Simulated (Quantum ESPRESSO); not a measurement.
# The (110) face of zinc-blende SiC (14-atom slab): surface electronic structure, part 5 of 6

How far below the vacuum do the levels of the (110) face of zinc-blende SiC (14-atom slab) lie, and where along the normal do they sit?

Quantum ESPRESSO 7.5; DFT, PBEsol, plane waves, ultrasoft GBRV pseudopotentials, scalar-relativistic.

So far, work function, upper face (eV): step 4 (planar potential and vacuum level) 5.45.

## (6) Bands by layer

The bands are solved at chosen points on the fixed potential, and their plane-wave coefficients give each state's share by layer.

bands.in reads:

```
&control
  calculation = 'bands'
  prefix = 'pes'
  outdir = './tmp'
  pseudo_dir = './pp'
  verbosity = 'high'
/
&system
  ibrav = 0
  nat = 14
  ntyp = 2
  ecutwfc = 40.0
  ecutrho = 200.0
  occupations = 'smearing'
  nbnd = 40
  smearing = 'fd'
  degauss = 0.00147
/
&electrons
  conv_thr = 8.4e-08
  mixing_beta = 0.3
  electron_maxstep = 120
  mixing_mode = 'local-TF'
  diago_full_acc = .true.
/
ATOMIC_SPECIES
C 12.0110 c_pbesol_v1.2.uspp.F.UPF
Si 28.0850 si_pbesol_v1.uspp.F.UPF
CELL_PARAMETERS angstrom
 3.082985360 0.000000000 0.000000000
 0.000000000 4.360001050 0.000000000
 0.000000000 0.000000000 23.548955120
ATOMIC_POSITIONS crystal
C 0.500000000 0.239390050 0.695933810
Si 0.000000000 0.044467300 0.685657830
Si 0.500000000 0.495288740 0.632995980
C 0.000000000 0.739785430 0.631385850
Si 0.000000000 0.000000000 0.565459070
C 0.500000000 0.250000000 0.565459070
Si 0.500000000 0.500000000 0.500000000
C 0.000000000 0.750000000 0.500000000
Si 0.000000000 0.000000000 0.434540930
C 0.500000000 0.250000000 0.434540930
Si 0.500000000 0.495288740 0.367004020
C 0.000000000 0.739785430 0.368614150
Si 0.000000000 0.044467300 0.314342170
C 0.500000000 0.239390050 0.304066190
K_POINTS crystal
36
 0.50000000 0.00000000 0.00000000 1
 0.45000000 0.00000000 0.00000000 1
 0.40000000 0.00000000 0.00000000 1
 0.35000000 0.00000000 0.00000000 1
 0.30000000 0.00000000 0.00000000 1
 0.25000000 0.00000000 0.00000000 1
 ! [... 28 more points ...]
 0.50000000 0.12500000 0.00000000 1
 0.50000000 0.06250000 0.00000000 1
```

Launch:

```
> OMP_NUM_THREADS=1 mpirun -n 4 pw.x -nk 4 -in bands.in > bands.out
```

The program printed:

```text
[banner, memory and clock lines left out]
Program PWSCF v.7.5 starts

          URL

     Atomic positions and unit cell read from directory:
     ./tmp/pes.save/

     Message from routine setup:
     using ibrav=0 with symmetry is DISCOURAGED, use correct ibrav instead

     G-vector sticks info

     bravais-lattice index     =            0
     lattice parameter (alat)  =       5.8260  a.u.
     unit-cell volume          =    2136.1232 (a.u.)^3
     number of atoms/cell      =           14
     number of atomic types    =            2
     number of electrons       =        56.00
     number of Kohn-Sham states=           40
     kinetic-energy cutoff     =      40.0000  Ry
     charge density cutoff     =     200.0000  Ry
     Exchange-correlation= SLA  PW   PSX  PSC
                           (   1   4  10   8   0   0   0)

     celldm(1)=   5.825998  celldm(2)=   0.000000  celldm(3)=   0.000000
     celldm(4)=   0.000000  celldm(5)=   0.000000  celldm(6)=   0.000000

     crystal axes: (cart. coord. in units of alat)
               a(1) = (   1.000000   0.000000   0.000000 )
               a(2) = (   0.000000   1.414214   0.000000 )
               a(3) = (   0.000000   0.000000   7.638361 )

     reciprocal axes: (cart. coord. in units 2 pi/alat)
               b(1) = (  1.000000  0.000000  0.000000 )
               b(2) = (  0.000000  0.707107  0.000000 )
               b(3) = (  0.000000  0.000000  0.130918 )

     PseudoPot. # 1 for C  read from file:
     ./pp/c_pbesol_v1.2.uspp.F.UPF
     Pseudo is Ultrasoft + core correction, Zval =  4.0
     Generated by new atomic code, or converted to UPF format
     Using radial grid of  721 points,  4 beta functions with:
                l(1) =   0
                l(2) =   0
                l(3) =   1
                l(4) =   1
     Q(r) pseudized with  8 coefficients,  rinner =    1.100   1.100   1.100

     PseudoPot. # 2 for Si read from file:
     ./pp/si_pbesol_v1.uspp.F.UPF
     Pseudo is Ultrasoft + core correction, Zval =  4.0
     Generated by new atomic code, or converted to UPF format
     Using radial grid of  899 points,  6 beta functions with:
                l(1) =   0
                l(2) =   0
                l(3) =   1
                l(4) =   1
                l(5) =   2
                l(6) =   2
     Q(r) pseudized with  8 coefficients,  rinner =    0.900   0.900   0.900
                                                       0.900   0.900

     atomic species   valence    mass     pseudopotential
     C                 4.00    12.01100     C ( 1.00)
     Si                4.00    28.08500     Si( 1.00)

      4 Sym. Ops. (no inversion) found

                                    s                        frac. trans.

      isym =  1     identity

 cryst.   s( 1) = (     1          0          0      )
                  (     0          1          0      )
                  (     0          0          1      )

 cart.    s( 1) = (  1.0000000  0.0000000  0.0000000 )
                  (  0.0000000  1.0000000  0.0000000 )
                  (  0.0000000  0.0000000  1.0000000 )

      isym =  2     180 deg rotation - cart. axis [0,1,0]

 cryst.   s( 2) = (    -1          0          0      )
                  (     0          1          0      )
                  (     0          0         -1      )

 cart.    s( 2) = ( -1.0000000  0.0000000  0.0000000 )
                  (  0.0000000  1.0000000  0.0000000 )
                  (  0.0000000  0.0000000 -1.0000000 )

      isym =  3     inv. 180 deg rotation - cart. axis [0,0,1]

 cryst.   s( 3) = (     1          0          0      )
                  (     0          1          0      )
                  (     0          0         -1      )

 cart.    s( 3) = (  1.0000000  0.0000000  0.0000000 )
                  (  0.0000000  1.0000000  0.0000000 )
                  (  0.0000000  0.0000000 -1.0000000 )

      isym =  4     inv. 180 deg rotation - cart. axis [1,0,0]

 cryst.   s( 4) = (    -1          0          0      )
                  (     0          1          0      )
                  (     0          0          1      )

 cart.    s( 4) = ( -1.0000000  0.0000000  0.0000000 )
                  (  0.0000000  1.0000000  0.0000000 )
                  (  0.0000000  0.0000000  1.0000000 )

   Cartesian axes

     site n.     atom                  positions (alat units)
         1        C      tau(   1) = (   0.5000000   0.3385488   5.3157937  )
         2        Si     tau(   2) = (   0.0000000   0.0628863   5.2373020  )
         3        Si     tau(   3) = (   0.5000000   0.7004443   4.8350518  )
         4        C      tau(   4) = (   0.0000000   1.0462149   4.8227530  )
         5        Si     tau(   5) = (   0.0000000   0.0000000   4.3191805  )
         6        C      tau(   6) = (   0.5000000   0.3535535   4.3191805  )
         7        Si     tau(   7) = (   0.5000000   0.7071070   3.8191805  )
         8        C      tau(   8) = (   0.0000000   1.0606605   3.8191805  )
         9        Si     tau(   9) = (   0.0000000   0.0000000   3.3191805  )
        10        C      tau(  10) = (   0.5000000   0.3535535   3.3191805  )
        11        Si     tau(  11) = (   0.5000000   0.7004443   2.8033092  )
        12        C      tau(  12) = (   0.0000000   1.0462149   2.8156079  )
        13        Si     tau(  13) = (   0.0000000   0.0628863   2.4010590  )
        14        C      tau(  14) = (   0.5000000   0.3385488   2.3225673  )

   Crystallographic axes

     site n.     atom                  positions (cryst. coord.)
         1        C      tau(   1) = (  0.5000000  0.2393900  0.6959338  )
         2        Si     tau(   2) = (  0.0000000  0.0444673  0.6856578  )
         3        Si     tau(   3) = (  0.5000000  0.4952887  0.6329960  )
         4        C      tau(   4) = (  0.0000000  0.7397854  0.6313859  )
         5        Si     tau(   5) = (  0.0000000  0.0000000  0.5654591  )
         6        C      tau(   6) = (  0.5000000  0.2500000  0.5654591  )
         7        Si     tau(   7) = (  0.5000000  0.5000000  0.5000000  )
         8        C      tau(   8) = (  0.0000000  0.7500000  0.5000000  )
         9        Si     tau(   9) = (  0.0000000  0.0000000  0.4345409  )
        10        C      tau(  10) = (  0.5000000  0.2500000  0.4345409  )
        11        Si     tau(  11) = (  0.5000000  0.4952887  0.3670040  )
        12        C      tau(  12) = (  0.0000000  0.7397854  0.3686141  )
        13        Si     tau(  13) = (  0.0000000  0.0444673  0.3143422  )
        14        C      tau(  14) = (  0.5000000  0.2393900  0.3040662  )

     number of k points=    36  Fermi-Dirac smearing, width (Ry)=  0.0015
                       cart. coord. in units 2pi/alat
        k(    1) = (   0.5000000   0.0000000   0.0000000), wk =   0.0555556
        k(    2) = (   0.4500000   0.0000000   0.0000000), wk =   0.0555556
        k(    3) = (   0.4000000   0.0000000   0.0000000), wk =   0.0555556
        k(    4) = (   0.3500000   0.0000000   0.0000000), wk =   0.0555556
        k(    5) = (   0.3000000   0.0000000   0.0000000), wk =   0.0555556
        k(    6) = (   0.2500000   0.0000000   0.0000000), wk =   0.0555556
        k(    7) = (   0.2000000   0.0000000   0.0000000), wk =   0.0555556
        k(    8) = (   0.1500000   0.0000000   0.0000000), wk =   0.0555556
        k(    9) = (   0.1000000   0.0000000   0.0000000), wk =   0.0555556
        k(   10) = (   0.0500000   0.0000000   0.0000000), wk =   0.0555556
        k(   11) = (   0.0000000   0.0000000   0.0000000), wk =   0.0555556
        k(   12) = (   0.0000000   0.0441942   0.0000000), wk =   0.0555556
        k(   13) = (   0.0000000   0.0883883   0.0000000), wk =   0.0555556
        k(   14) = (   0.0000000   0.1325825   0.0000000), wk =   0.0555556
        k(   15) = (   0.0000000   0.1767766   0.0000000), wk =   0.0555556
        k(   16) = (   0.0000000   0.2209708   0.0000000), wk =   0.0555556
[...]
cryst. coord.
[...]
k(   29) = (   0.5000000   0.5000000   0.0000000), wk =   0.0555556
        k(   30) = (   0.5000000   0.4375000   0.0000000), wk =   0.0555556
        k(   31) = (   0.5000000   0.3750000   0.0000000), wk =   0.0555556
        k(   32) = (   0.5000000   0.3125000   0.0000000), wk =   0.0555556
        k(   33) = (   0.5000000   0.2500000   0.0000000), wk =   0.0555556
        k(   34) = (   0.5000000   0.1875000   0.0000000), wk =   0.0555556
        k(   35) = (   0.5000000   0.1250000   0.0000000), wk =   0.0555556
        k(   36) = (   0.5000000   0.0625000   0.0000000), wk =   0.0555556

     Dense  grid:   102043 G-vectors     FFT dimensions: (  27,  40, 216)

     Smooth grid:    73097 G-vectors     FFT dimensions: (  24,  36, 180)

     Dynamical RAM for                 wfc:       5.57 MB

     Dynamical RAM for     wfc (w. buffer):       5.57 MB

     Dynamical RAM for           str. fact:       3.11 MB

     Dynamical RAM for           local pot:       0.00 MB

     Dynamical RAM for          nlocal pot:      25.34 MB

     Dynamical RAM for                qrad:       2.27 MB

     Dynamical RAM for          rho,v,vnew:      10.01 MB

     Dynamical RAM for           G-vectors:       6.40 MB

     Dynamical RAM for          h,s,v(r/c):       0.29 MB

     Dynamical RAM for          <psi|beta>:       0.11 MB

     Dynamical RAM for                 psi:      11.14 MB

     Dynamical RAM for                hpsi:      11.14 MB

     Dynamical RAM for                spsi:      11.14 MB

     Dynamical RAM for      wfcinit/wfcrot:      11.18 MB

     Dynamical RAM for           addusdens:      76.29 MB

     The potential is recalculated from file :
     ./tmp/pes.save/charge-density

     negative rho (up, down):  1.065E-03 0.000E+00
     Starting wfcs are   56 randomized atomic wfcs

     Band Structure Calculation
     Davidson diagonalization with overlap

     Computing kpt #:     1  of     9 on this pool

     Computing kpt #:     2  of     9 on this pool

     Computing kpt #:     3  of     9 on this pool

     Computing kpt #:     4  of     9 on this pool

     Computing kpt #:     5  of     9 on this pool

     Computing kpt #:     6  of     9 on this pool

     Computing kpt #:     7  of     9 on this pool

     Computing kpt #:     8  of     9 on this pool

     Computing kpt #:     9  of     9 on this pool

     ethr =  1.50E-10,  avg # of iterations = 67.4

     End of band structure calculation

          k = 0.5000 0.0000 0.0000 (  9168 PWs)   bands (ev):

   -11.3179 -11.1202 -10.8863 -10.6068 -10.0020  -9.6807  -9.0681  -6.5699
    -5.9404  -5.8308  -5.2917  -5.0513  -5.0455  -4.8952  -3.5378  -3.3651
    -3.0985  -2.6434  -2.6198  -2.3289  -2.2281  -2.0323  -1.8188  -1.5024
    -0.9776  -0.8987   1.0088   1.3098   1.5423   2.1225   2.9713   3.8376
     4.6390   5.1992   5.9393   6.1682   6.4127   6.7076   7.6417   7.7117

          k = 0.4500 0.0000 0.0000 (  9184 PWs)   bands (ev):

   -11.7533 -11.2734 -10.6781 -10.3096 -10.2212  -9.4229  -9.1772  -6.4247
    -6.2038  -5.5946  -5.4931  -5.3627  -4.6626  -4.4403  -3.8221  -3.5365
    -2.9392  -2.5700  -2.5062  -2.4160  -2.2983  -2.0179  -1.7963  -1.4480
    -1.1087  -0.7417   0.8711   1.1976   1.7664   2.2780   3.0866   3.8458
     4.7483   5.2447   5.8738   6.1512   6.5580   6.7544   7.5066   7.7278

          k = 0.4000 0.0000 0.0000 (  9162 PWs)   bands (ev):

   -12.2446 -11.7487 -10.7465 -10.1654  -9.7679  -9.4406  -9.1739  -6.3224
    -6.0638  -5.8693  -5.7679  -4.9120  -4.2036  -4.1559  -3.8442  -3.7917
    -3.0531  -2.6684  -2.6361  -2.1514  -2.1372  -2.0091  -1.7741  -1.3559
    -1.2451  -0.5462   0.7006   1.0029   2.1928   2.6176   3.4090   3.9107
     5.0133   5.3317   5.8230   6.2161   6.7440   6.7951   7.3446   7.8455

          k = 0.3500 0.0000 0.0000 (  9158 PWs)   bands (ev):

   -12.6966 -12.1912 -11.1602  -9.7736  -9.7298  -9.3963  -9.0975  -6.2157
[...]
k = 0.3000 0.0000 0.0000 (  9142 PWs)   bands (ev):

[...]
k = 0.2500 0.0000 0.0000 (  9118 PWs)   bands (ev):

[...]
k = 0.2000 0.0000 0.0000 (  9096 PWs)   bands (ev):

[...]
k = 0.1500 0.0000 0.0000 (  9084 PWs)   bands (ev):

[...]
k = 0.1000 0.0000 0.0000 (  9119 PWs)   bands (ev):

[...]
k = 0.0500 0.0000 0.0000 (  9117 PWs)   bands (ev):

[...]
k = 0.0000 0.0000 0.0000 (  9107 PWs)   bands (ev):

[...]
k = 0.0000 0.0442 0.0000 (  9127 PWs)   bands (ev):

[...]
k = 0.0000 0.0884 0.0000 (  9107 PWs)   bands (ev):

[...]
k = 0.0000 0.1326 0.0000 (  9095 PWs)   bands (ev):

[...]
k = 0.0000 0.1768 0.0000 (  9117 PWs)   bands (ev):

[...]
k = 0.0000 0.2210 0.0000 (  9112 PWs)   bands (ev):

[...]
k = 0.5000 0.3536 0.0000 (  9132 PWs)   bands (ev):

[...]
k = 0.5000 0.3094 0.0000 (  9146 PWs)   bands (ev):

[...]
k = 0.5000 0.2652 0.0000 (  9142 PWs)   bands (ev):

[...]
k = 0.5000 0.2210 0.0000 (  9126 PWs)   bands (ev):

[...]
k = 0.5000 0.1768 0.0000 (  9168 PWs)   bands (ev):

[...]
k = 0.5000 0.1326 0.0000 (  9172 PWs)   bands (ev):

[...]
k = 0.5000 0.0884 0.0000 (  9172 PWs)   bands (ev):

[...]
-2.7622  -2.7514  -2.6680  -2.4077  -2.3038  -1.9749  -1.6682  -1.3692
    -0.9534  -0.8652   1.0800   1.3265   1.8120   2.2335   3.4246   3.8916
     4.6561   5.2552   6.3521   6.4326   6.4871   6.5361   7.6939   7.9694

          k = 0.5000 0.0442 0.0000 (  9170 PWs)   bands (ev):

   -11.3011 -11.1039 -10.8698 -10.5921  -9.9890  -9.6694  -9.0614  -6.5516
    -5.9413  -5.8541  -5.4127  -5.2433  -5.1337  -5.0764  -3.3327  -3.2901
    -2.9189  -2.7352  -2.6346  -2.4258  -2.2483  -2.0051  -1.7591  -1.4505
    -0.9737  -0.8972   1.0291   1.3107   1.6116   2.1488   3.0939   3.8459
     4.6231   5.2231   6.1011   6.2219   6.4566   6.5636   7.6529   7.9469

     XML data file, pseudopotentials, collected wavefunctions

                                        0.00s GPU  (     620 calls)
```

Wall time 94 s (4 MPI ranks of Arm Neoverse V1, shared host); 6.3 min of CPU time.

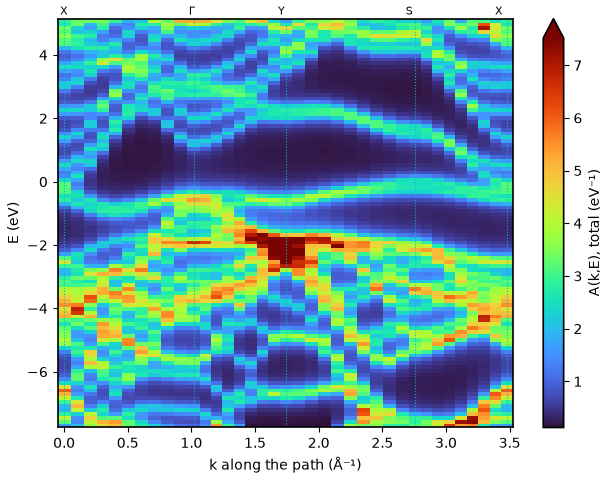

A(k,E), total over k along the path and E. Zero: Fermi level.

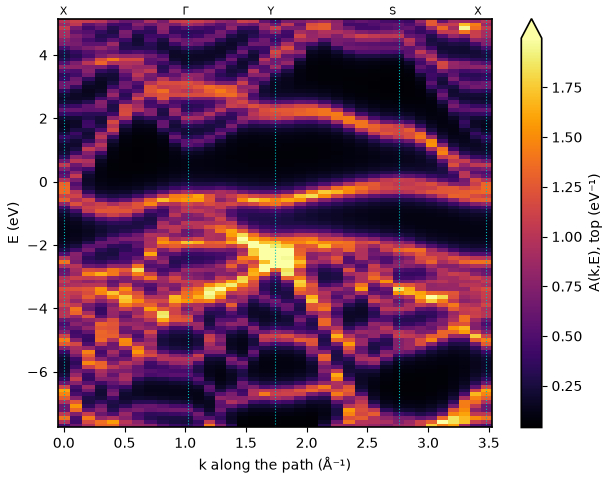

A(k,E), top over k along the path and E. Zero: Fermi level.

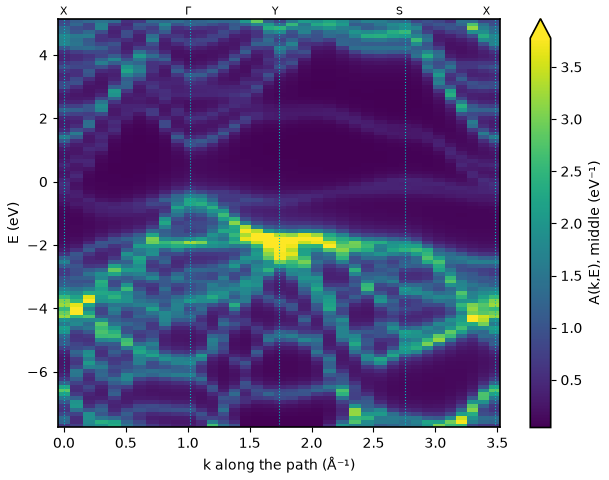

A(k,E), middle over k along the path and E. Zero: Fermi level.

(Part 5 of 6 ends here.)

[Logs are printed without paths, hosts, clocks, repeated set-up lines and the standing remarks that a program may print on its own settings, such as how far it seeks lower states.]

[Hosts, paths, dates, database ids (printed as entryN), source tags and the programs' standing remarks are cut or masked in the printed files.]

[Maps of the electrostatic potential energy from the unnamed code leave out the sawtooth potential of an applied field or a dipole correction, so their vacuum need not be flat; work functions include it.]
